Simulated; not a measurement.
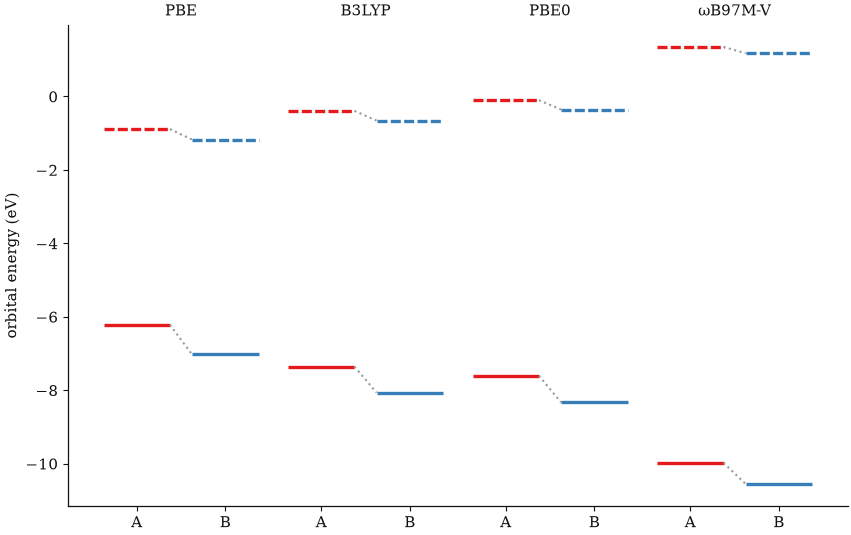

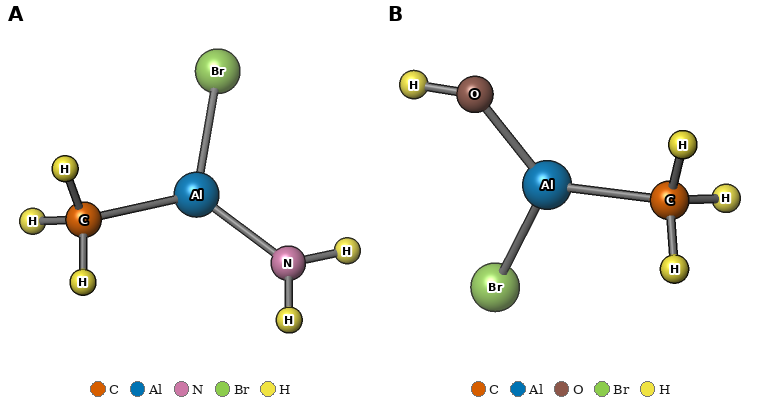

One change: A, CH₅AlBrN (SMILES [CH3][Al]([NH2])[Br]), becomes B, CH₄AlBrO (SMILES [CH3][Al]([OH])[Br]). NH₂ on Al is replaced by OH. HOMO (solid) and LUMO (dashed) computed in def2-TZVPP at PBE0-D4/def2-TZVP geometries, both minima by their frequencies, gas phase. Empty levels above zero depend strongly on the basis.

What does the change do to HOMO and LUMO?

PBE: the HOMO falls by 0.81 eV, the LUMO falls by 0.28 eV, and the separation goes from 5.33 to 5.85 eV. B3LYP: the HOMO falls by 0.71 eV, the LUMO falls by 0.27 eV, and the separation goes from 6.97 to 7.41 eV. PBE0: the HOMO falls by 0.73 eV, the LUMO falls by 0.26 eV, and the separation goes from 7.51 to 7.98 eV. ωB97M-V: the HOMO falls by 0.57 eV, the LUMO falls by 0.18 eV, and the separation goes from 11.33 to 11.73 eV.

Do the functionals agree on the effect?

They agree on the direction for both levels; the HOMO shift lies between −0.81 and −0.57 eV and the LUMO shift between −0.28 and −0.18 eV, while the separations themselves differ by up to 6.0 eV between functionals.
